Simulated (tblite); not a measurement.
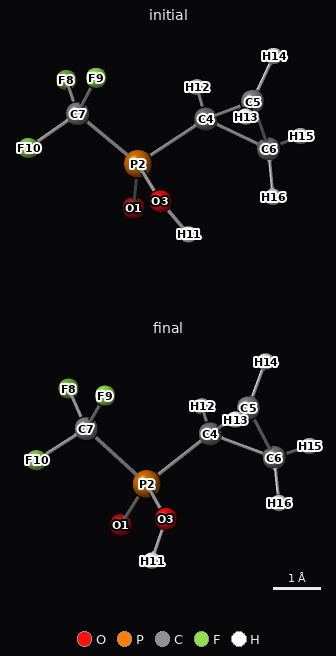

The structure of C4H6F3O2P before (top) and after (bottom) a relaxation, at one scale.

Style: ball-and-stick. Shown face on.

Computed with GFN2-xTB geometry optimisation, gas phase (tblite 0.8.0). 

Q: Summarise the run.

A: Over 111 geometry steps the energy falls by 1.051 eV. H11 moves most after the best rigid fit: 0.84 Å. By element the largest moves are H 0.84 Å, P 0.31 Å, O 0.29 Å, F 0.27 Å, C 0.21 Å. Among the contacts that change: P2–C7 1.741 → 1.894 Å, O1–P2 1.508 → 1.459 Å, P2–O3 1.630 → 1.597 Å, P2–C4 1.818 → 1.805 Å. Bond angles that change, for instance: O1–P2–C4 101.5° → 119.8°, O3–P2–C7 110.9° → 100.7°, O1–P2–C7 121.2° → 111.4°. Groups turn about P2–O3 by about 55°.

Timing: the GFN2-xTB geometry optimisation behind this (16 atoms in its input) took 0.81 s of wall time on one thread of Arm Neoverse V1, with a peak memory of 0.18 GiB. The host was shared with other jobs.
